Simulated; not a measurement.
Run report: CH₆Ge, molecular dynamics (part 1 of 3)

- system: CH₆Ge
- method: RKS PBE-D4/def2-SVP

It belongs to a series of runs on one base structure; here: dynamics from the highest image of the converged band.

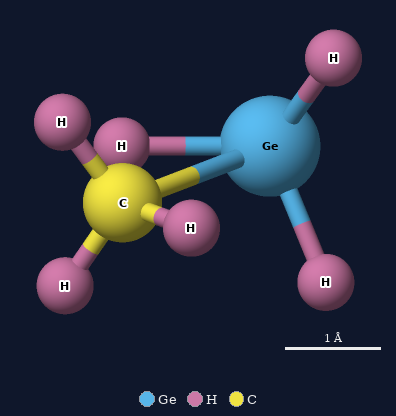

The starting structure (ball-and-stick view, seen at a tilt). Sticks mark near contacts. Bond lengths as drawn: C–Ge 2.37 Å, C–H 1.10 Å and Ge–H 1.56 Å.

### Key numbers

```csv
quantity,value
outcome,finished
mean temperature over the second half,1156 K
trajectory,"200 steps, 100 fs"
ensemble,nve
temperature in the input,300.0 K
time step,0.5 fs
potential energy (last step),−57632.9308 eV
mean-field energy (last step),−57632.8571 eV
largest force (length of the vector) (last step),1.071 eV/Å
hardware,"2 threads of Arm Neoverse V1, 24 GiB of memory available, shared host"
wall time,2.8 min (CPU time 5.4 min)
peak memory,0.15 GiB
```

### Remarks

So short a trajectory is not equilibrated.

### The input
```yaml
crystal:
  periodic: [false, false, false]
  atoms:
    - { symbol: Ge, position_ang: [-0.367734, -0.051391, 0.423842] }
    - { symbol: H, position_ang: [0.759112, -0.204949, 1.497195] }
    - { symbol: C, position_ang: [1.998048, -0.000299, 0.408698] }
    - { symbol: H, position_ang: [2.423766, -0.988268, 0.657562] }
    - { symbol: H, position_ang: [2.137527, 0.236209, -0.659364] }
    - { symbol: H, position_ang: [2.414584, 0.799768, 1.046206] }
    - { symbol: H, position_ang: [-0.319483, 1.348151, -0.262621] }
    - { symbol: H, position_ang: [-0.25562, -1.139222, -0.687718] }
basis:
  gaussian: { orbitals: def2-SVP }
hamiltonian:
  xc: pbe
  dispersion: d4
md:
  timestep: 0.5
  n_steps: 200
  ensemble: nve
  temperature: 300.0
  initial_velocities: maxwell_boltzmann
  seed: 3218
```

Command:
```bash
dft run input.yaml --threads 2 --pin off --max-ram 3072MiB --backend cpu --events-out ev --progress --plain --runs-dir out
```

### What the program printed
```
Engine: dft, aarch64-unknown-linux-gnu
Functional definition: PBE
  parameter kappa = 0.804
  parameter beta = 0.06672455060314922
  exchange = pbe_x(kappa = kappa, mu = beta*pi^2/3)
  correlation = pbe_c(beta = beta)
857 factors; their error is unknown
mean field evaluation 1: about -57622.8191 eV, gradient 6.0e1 eV
mean field evaluation 2: about -57596.8382 eV, gradient 9.8e1 eV
mean field evaluation 4: about -57631.5304 eV, gradient 1.1e1 eV
mean field evaluation 8: about -57632.1187 eV, gradient 1.2e-1 eV
mean field evaluation 16: about -57632.1187 eV, gradient 5.7e-5 eV
mean field -57632.11873337 eV, -2117.9412989984 hartree, gradient 5.7e-5 eV, S^2 0.000000; 0 other end points of the search recorded, 0 dependent functions left out
the calculation of the forces begins
reference -57632.11876609 eV, -2117.9413002005 hartree; 22, 22 occupied and 54, 54 virtual orbitals, 857 factors
md step     0: t =     0.00 fs  T =   300.0 K  F+E_penalty+E_count = -57632.22628544 eV  E_kin = 0.232668 eV  conserved = -57631.99361744 eV  (25 SCF iters)
these checks for a lower state are left out or cut short: starts, cluster_reference, orbital_swaps, neighbouring_geometries, increment
857 factors; their error is unknown
mean field -57632.11297678 eV, -2117.9410874473 hartree, gradient 1.3e-5 eV, S^2 0.000000; 0 other end points of the search recorded, 0 dependent functions left out
the calculation of the forces begins
reference -57632.11300952 eV, -2117.9410886507 hartree; 22, 22 occupied and 54, 54 virtual orbitals, 857 factors
md step     1: t =     0.50 fs  T =   292.9 K  F+E_penalty+E_count = -57632.22068209 eV  E_kin = 0.227138 eV  conserved = -57631.99354457 eV  (28 SCF iters)
[... from here on the SCF iterations and repeated set-up lines of each step are left out, up to the last step ...]
md step     2: t =     1.00 fs  T =   273.6 K  F+E_penalty+E_count = -57632.20541602 eV  E_kin = 0.212162 eV  conserved = -57631.99325391 eV  (27 SCF iters)
md step     3: t =     1.50 fs  T =   247.9 K  F+E_penalty+E_count = -57632.18511195 eV  E_kin = 0.192281 eV  conserved = -57631.99283132 eV  (28 SCF iters)
md step     4: t =     2.00 fs  T =   224.2 K  F+E_penalty+E_count = -57632.16631420 eV  E_kin = 0.173857 eV  conserved = -57631.99245756 eV  (28 SCF iters)
md step     5: t =     2.50 fs  T =   209.4 K  F+E_penalty+E_count = -57632.15473755 eV  E_kin = 0.162421 eV  conserved = -57631.99231682 eV  (27 SCF iters)
md step     6: t =     3.00 fs  T =   206.4 K  F+E_penalty+E_count = -57632.15252895 eV  E_kin = 0.160054 eV  conserved = -57631.99247460 eV  (27 SCF iters)
md step     7: t =     3.50 fs  T =   212.1 K  F+E_penalty+E_count = -57632.15729734 eV  E_kin = 0.164466 eV  conserved = -57631.99283165 eV  (28 SCF iters)
md step     8: t =     4.00 fs  T =   219.7 K  F+E_penalty+E_count = -57632.16356902 eV  E_kin = 0.170371 eV  conserved = -57631.99319815 eV  (28 SCF iters)
md step     9: t =     4.50 fs  T =   222.0 K  F+E_penalty+E_count = -57632.16561834 eV  E_kin = 0.172203 eV  conserved = -57631.99341558 eV  (28 SCF iters)
md step    10: t =     5.00 fs  T =   214.7 K  F+E_penalty+E_count = -57632.15990463 eV  E_kin = 0.166478 eV  conserved = -57631.99342659 eV  (28 SCF iters)
md step    11: t =     5.50 fs  T =   197.0 K  F+E_penalty+E_count = -57632.14603977 eV  E_kin = 0.152774 eV  conserved = -57631.99326620 eV  (28 SCF iters)
md step    12: t =     6.00 fs  T =   171.9 K  F+E_penalty+E_count = -57632.12634295 eV  E_kin = 0.133329 eV  conserved = -57631.99301397 eV  (28 SCF iters)
md step    13: t =     6.50 fs  T =   144.3 K  F+E_penalty+E_count = -57632.10465683 eV  E_kin = 0.111906 eV  conserved = -57631.99275129 eV  (28 SCF iters)
md step    14: t =     7.00 fs  T =   119.3 K  F+E_penalty+E_count = -57632.08507480 eV  E_kin = 0.092535 eV  conserved = -57631.99253973 eV  (28 SCF iters)
md step    15: t =     7.50 fs  T =   101.2 K  F+E_penalty+E_count = -57632.07093273 eV  E_kin = 0.078514 eV  conserved = -57631.99241893 eV  (28 SCF iters)
md step    16: t =     8.00 fs  T =    92.5 K  F+E_penalty+E_count = -57632.06415006 eV  E_kin = 0.071742 eV  conserved = -57631.99240826 eV  (28 SCF iters)
md step    17: t =     8.50 fs  T =    93.3 K  F+E_penalty+E_count = -57632.06489859 eV  E_kin = 0.072388 eV  conserved = -57631.99251043 eV  (28 SCF iters)
md step    18: t =     9.00 fs  T =   101.7 K  F+E_penalty+E_count = -57632.07156270 eV  E_kin = 0.078852 eV  conserved = -57631.99271029 eV  (26 SCF iters)
md step    19: t =     9.50 fs  T =   113.5 K  F+E_penalty+E_count = -57632.08100703 eV  E_kin = 0.088036 eV  conserved = -57631.99297083 eV  (28 SCF iters)
md step    20: t =    10.00 fs  T =   123.8 K  F+E_penalty+E_count = -57632.08920910 eV  E_kin = 0.095981 eV  conserved = -57631.99322804 eV  (28 SCF iters)
md step    21: t =    10.50 fs  T =   127.5 K  F+E_penalty+E_count = -57632.09230176 eV  E_kin = 0.098906 eV  conserved = -57631.99339549 eV  (28 SCF iters)
md step    22: t =    11.00 fs  T =   121.9 K  F+E_penalty+E_count = -57632.08792359 eV  E_kin = 0.094535 eV  conserved = -57631.99338814 eV  (28 SCF iters)
md step    23: t =    11.50 fs  T =   107.4 K  F+E_penalty+E_count = -57632.07648302 eV  E_kin = 0.083314 eV  conserved = -57631.99316903 eV  (28 SCF iters)
md step    24: t =    12.00 fs  T =    88.7 K  F+E_penalty+E_count = -57632.06162619 eV  E_kin = 0.068828 eV  conserved = -57631.99279841 eV  (28 SCF iters)
md step    25: t =    12.50 fs  T =    73.2 K  F+E_penalty+E_count = -57632.04921720 eV  E_kin = 0.056779 eV  conserved = -57631.99243808 eV  (28 SCF iters)
md step    26: t =    13.00 fs  T =    67.8 K  F+E_penalty+E_count = -57632.04484271 eV  E_kin = 0.052568 eV  conserved = -57631.99227452 eV  (28 SCF iters)
md step    27: t =    13.50 fs  T =    75.6 K  F+E_penalty+E_count = -57632.05101733 eV  E_kin = 0.058620 eV  conserved = -57631.99239752 eV  (28 SCF iters)
md step    28: t =    14.00 fs  T =    94.3 K  F+E_penalty+E_count = -57632.06585273 eV  E_kin = 0.073116 eV  conserved = -57631.99273691 eV  (28 SCF iters)
md step    29: t =    14.50 fs  T =   117.3 K  F+E_penalty+E_count = -57632.08409361 eV  E_kin = 0.090976 eV  conserved = -57631.99311779 eV  (28 SCF iters)
md step    30: t =    15.00 fs  T =   137.1 K  F+E_penalty+E_count = -57632.09973584 eV  E_kin = 0.106359 eV  conserved = -57631.99337727 eV  (28 SCF iters)
md step    31: t =    15.50 fs  T =   148.4 K  F+E_penalty+E_count = -57632.10852813 eV  E_kin = 0.115085 eV  conserved = -57631.99344339 eV  (28 SCF iters)
md step    32: t =    16.00 fs  T =   149.3 K  F+E_penalty+E_count = -57632.10916453 eV  E_kin = 0.115829 eV  conserved = -57631.99333590 eV  (28 SCF iters)
md step    33: t =    16.50 fs  T =   141.8 K  F+E_penalty+E_count = -57632.10308464 eV  E_kin = 0.109963 eV  conserved = -57631.99312207 eV  (28 SCF iters)
md step    34: t =    17.00 fs  T =   129.7 K  F+E_penalty+E_count = -57632.09348673 eV  E_kin = 0.100612 eV  conserved = -57631.99287490 eV  (28 SCF iters)
md step    35: t =    17.50 fs  T =   118.0 K  F+E_penalty+E_count = -57632.08419061 eV  E_kin = 0.091539 eV  conserved = -57631.99265162 eV  (28 SCF iters)
md step    36: t =    18.00 fs  T =   111.2 K  F+E_penalty+E_count = -57632.07870668 eV  E_kin = 0.086217 eV  conserved = -57631.99249008 eV  (27 SCF iters)
md step    37: t =    18.50 fs  T =   112.4 K  F+E_penalty+E_count = -57632.07959921 eV  E_kin = 0.087187 eV  conserved = -57631.99241210 eV  (27 SCF iters)
md step    38: t =    19.00 fs  T =   123.4 K  F+E_penalty+E_count = -57632.08810805 eV  E_kin = 0.095680 eV  conserved = -57631.99242783 eV  (27 SCF iters)
md step    39: t =    19.50 fs  T =   143.7 K  F+E_penalty+E_count = -57632.10397901 eV  E_kin = 0.111443 eV  conserved = -57631.99253551 eV  (28 SCF iters)
md step    40: t =    20.00 fs  T =   171.2 K  F+E_penalty+E_count = -57632.12550571 eV  E_kin = 0.132787 eV  conserved = -57631.99271883 eV  (27 SCF iters)
md step    41: t =    20.50 fs  T =   202.3 K  F+E_penalty+E_count = -57632.14983192 eV  E_kin = 0.156895 eV  conserved = -57631.99293712 eV  (27 SCF iters)
md step    42: t =    21.00 fs  T =   232.7 K  F+E_penalty+E_count = -57632.17360661 eV  E_kin = 0.180479 eV  conserved = -57631.99312797 eV  (27 SCF iters)
md step    43: t =    21.50 fs  T =   258.9 K  F+E_penalty+E_count = -57632.19399638 eV  E_kin = 0.200785 eV  conserved = -57631.99321158 eV  (27 SCF iters)
md step    44: t =    22.00 fs  T =   279.5 K  F+E_penalty+E_count = -57632.20991714 eV  E_kin = 0.216798 eV  conserved = -57631.99311928 eV  (27 SCF iters)
md step    45: t =    22.50 fs  T =   296.8 K  F+E_penalty+E_count = -57632.22304230 eV  E_kin = 0.230204 eV  conserved = -57631.99283808 eV  (27 SCF iters)
md step    46: t =    23.00 fs  T =   316.5 K  F+E_penalty+E_count = -57632.23792714 eV  E_kin = 0.245479 eV  conserved = -57631.99244797 eV  (27 SCF iters)
md step    47: t =    23.50 fs  T =   346.4 K  F+E_penalty+E_count = -57632.26075590 eV  E_kin = 0.268651 eV  conserved = -57631.99210483 eV  (27 SCF iters)
md step    48: t =    24.00 fs  T =   393.3 K  F+E_penalty+E_count = -57632.29698662 eV  E_kin = 0.305023 eV  conserved = -57631.99196319 eV  (27 SCF iters)
md step    49: t =    24.50 fs  T =   460.2 K  F+E_penalty+E_count = -57632.34903750 eV  E_kin = 0.356945 eV  conserved = -57631.99209208 eV  (27 SCF iters)
md step    50: t =    25.00 fs  T =   545.2 K  F+E_penalty+E_count = -57632.41525603 eV  E_kin = 0.422800 eV  conserved = -57631.99245644 eV  (26 SCF iters, 3 dispersion substeps)
md step    51: t =    25.50 fs  T =   641.4 K  F+E_penalty+E_count = -57632.49042841 eV  E_kin = 0.497433 eV  conserved = -57631.99299574 eV  (26 SCF iters, 3 dispersion substeps)
md step    52: t =    26.00 fs  T =   739.1 K  F+E_penalty+E_count = -57632.56689699 eV  E_kin = 0.573199 eV  conserved = -57631.99369775 eV  (26 SCF iters, 3 dispersion substeps)
md step    53: t =    26.50 fs  T =   825.7 K  F+E_penalty+E_count = -57632.63501697 eV  E_kin = 0.640395 eV  conserved = -57631.99462201 eV  (26 SCF iters, 3 dispersion substeps)
md step    54: t =    27.00 fs  T =   885.7 K  F+E_penalty+E_count = -57632.68269872 eV  E_kin = 0.686897 eV  conserved = -57631.99580137 eV  (26 SCF iters, 3 dispersion substeps)
md step    55: t =    27.50 fs  T =   900.6 K  F+E_penalty+E_count = -57632.69552391 eV  E_kin = 0.698505 eV  conserved = -57631.99701935 eV  (26 SCF iters, 3 dispersion substeps)
md step    56: t =    28.00 fs  T =   854.9 K  F+E_penalty+E_count = -57632.66057899 eV  E_kin = 0.663002 eV  conserved = -57631.99757712 eV  (27 SCF iters, 3 dispersion substeps)
md step    57: t =    28.50 fs  T =   748.4 K  F+E_penalty+E_count = -57632.57688651 eV  E_kin = 0.580462 eV  conserved = -57631.99642485 eV  (27 SCF iters, 3 dispersion substeps)
md step    58: t =    29.00 fs  T =   614.1 K  F+E_penalty+E_count = -57632.46944559 eV  E_kin = 0.476259 eV  conserved = -57631.99318695 eV  (26 SCF iters, 3 dispersion substeps)
md step    59: t =    29.50 fs  T =   518.4 K  F+E_penalty+E_count = -57632.39168108 eV  E_kin = 0.402089 eV  conserved = -57631.98959245 eV  (27 SCF iters, 3 dispersion substeps)
md step    60: t =    30.00 fs  T =   527.9 K  F+E_penalty+E_count = -57632.39823626 eV  E_kin = 0.409438 eV  conserved = -57631.98879830 eV  (27 SCF iters, 3 dispersion substeps)
md step    61: t =    30.50 fs  T =   656.0 K  F+E_penalty+E_count = -57632.50056519 eV  E_kin = 0.508743 eV  conserved = -57631.99182241 eV  (27 SCF iters, 3 dispersion substeps)
md step    62: t =    31.00 fs  T =   847.4 K  F+E_penalty+E_count = -57632.65330488 eV  E_kin = 0.657202 eV  conserved = -57631.99610266 eV  (27 SCF iters, 3 dispersion substeps)
md step    63: t =    31.50 fs  T =  1020.3 K  F+E_penalty+E_count = -57632.78992664 eV  E_kin = 0.791272 eV  conserved = -57631.99865454 eV  (28 SCF iters, 3 dispersion substeps)
md step    64: t =    32.00 fs  T =  1118.8 K  F+E_penalty+E_count = -57632.86639365 eV  E_kin = 0.867672 eV  conserved = -57631.99872130 eV  (27 SCF iters, 3 dispersion substeps)
md step    65: t =    32.50 fs  T =  1132.0 K  F+E_penalty+E_count = -57632.87514392 eV  E_kin = 0.877934 eV  conserved = -57631.99720971 eV  (27 SCF iters, 3 dispersion substeps)
md step    66: t =    33.00 fs  T =  1081.4 K  F+E_penalty+E_count = -57632.83394947 eV  E_kin = 0.838684 eV  conserved = -57631.99526508 eV  (27 SCF iters, 3 dispersion substeps)
md step    67: t =    33.50 fs  T =  1000.1 K  F+E_penalty+E_count = -57632.76925858 eV  E_kin = 0.775620 eV  conserved = -57631.99363818 eV  (27 SCF iters, 3 dispersion substeps)
md step    68: t =    34.00 fs  T =   917.7 K  F+E_penalty+E_count = -57632.70436616 eV  E_kin = 0.711718 eV  conserved = -57631.99264798 eV  (27 SCF iters, 3 dispersion substeps)
md step    69: t =    34.50 fs  T =   853.1 K  F+E_penalty+E_count = -57632.65392928 eV  E_kin = 0.661642 eV  conserved = -57631.99228749 eV  (27 SCF iters, 3 dispersion substeps)
md step    70: t =    35.00 fs  T =   813.9 K  F+E_penalty+E_count = -57632.62355189 eV  E_kin = 0.631203 eV  conserved = -57631.99234916 eV  (27 SCF iters, 3 dispersion substeps)
md step    71: t =    35.50 fs  T =   799.3 K  F+E_penalty+E_count = -57632.61252049 eV  E_kin = 0.619942 eV  conserved = -57631.99257822 eV  (27 SCF iters, 3 dispersion substeps)
md step    72: t =    36.00 fs  T =   805.4 K  F+E_penalty+E_count = -57632.61741623 eV  E_kin = 0.624623 eV  conserved = -57631.99279333 eV  (27 SCF iters, 3 dispersion substeps)
md step    73: t =    36.50 fs  T =   827.6 K  F+E_penalty+E_count = -57632.63479977 eV  E_kin = 0.641877 eV  conserved = -57631.99292279 eV  (27 SCF iters, 3 dispersion substeps)
md step    74: t =    37.00 fs  T =   863.1 K  F+E_penalty+E_count = -57632.66234168 eV  E_kin = 0.669364 eV  conserved = -57631.99297739 eV  (27 SCF iters, 3 dispersion substeps)
md step    75: t =    37.50 fs  T =   910.0 K  F+E_penalty+E_count = -57632.69874300 eV  E_kin = 0.705739 eV  conserved = -57631.99300366 eV  (27 SCF iters, 3 dispersion substeps)
md step    76: t =    38.00 fs  T =   967.1 K  F+E_penalty+E_count = -57632.74309356 eV  E_kin = 0.750036 eV  conserved = -57631.99305747 eV  (27 SCF iters, 3 dispersion substeps)
md step    77: t =    38.50 fs  T =  1032.7 K  F+E_penalty+E_count = -57632.79409275 eV  E_kin = 0.800895 eV  conserved = -57631.99319819 eV  (27 SCF iters, 3 dispersion substeps)
md step    78: t =    39.00 fs  T =  1103.5 K  F+E_penalty+E_count = -57632.84929276 eV  E_kin = 0.855809 eV  conserved = -57631.99348348 eV  (26 SCF iters, 3 dispersion substeps)
md step    79: t =    39.50 fs  T =  1173.9 K  F+E_penalty+E_count = -57632.90439822 eV  E_kin = 0.910433 eV  conserved = -57631.99396499 eV  (27 SCF iters, 3 dispersion substeps)
md step    80: t =    40.00 fs  T =  1234.6 K  F+E_penalty+E_count = -57632.95213111 eV  E_kin = 0.957482 eV  conserved = -57631.99464913 eV  (27 SCF iters, 3 dispersion substeps)
md step    81: t =    40.50 fs  T =  1271.8 K  F+E_penalty+E_count = -57632.98175746 eV  E_kin = 0.986385 eV  conserved = -57631.99537218 eV  (27 SCF iters, 3 dispersion substeps)
md step    82: t =    41.00 fs  T =  1273.1 K  F+E_penalty+E_count = -57632.98315617 eV  E_kin = 0.987335 eV  conserved = -57631.99582078 eV  (26 SCF iters, 3 dispersion substeps)
md step    83: t =    41.50 fs  T =  1232.9 K  F+E_penalty+E_count = -57632.95175108 eV  E_kin = 0.956173 eV  conserved = -57631.99557794 eV  (27 SCF iters, 3 dispersion substeps)
md step    84: t =    42.00 fs  T =  1159.5 K  F+E_penalty+E_count = -57632.89361010 eV  E_kin = 0.899236 eV  conserved = -57631.99437365 eV  (26 SCF iters, 3 dispersion substeps)
md step    85: t =    42.50 fs  T =  1078.1 K  F+E_penalty+E_count = -57632.82865902 eV  E_kin = 0.836132 eV  conserved = -57631.99252741 eV  (27 SCF iters, 3 dispersion substeps)
md step    86: t =    43.00 fs  T =  1024.2 K  F+E_penalty+E_count = -57632.78538088 eV  E_kin = 0.794343 eV  conserved = -57631.99103830 eV  (27 SCF iters, 3 dispersion substeps)
md step    87: t =    43.50 fs  T =  1025.4 K  F+E_penalty+E_count = -57632.78617373 eV  E_kin = 0.795293 eV  conserved = -57631.99088101 eV  (27 SCF iters, 3 dispersion substeps)
md step    88: t =    44.00 fs  T =  1084.9 K  F+E_penalty+E_count = -57632.83347407 eV  E_kin = 0.841383 eV  conserved = -57631.99209098 eV  (27 SCF iters, 3 dispersion substeps)
```
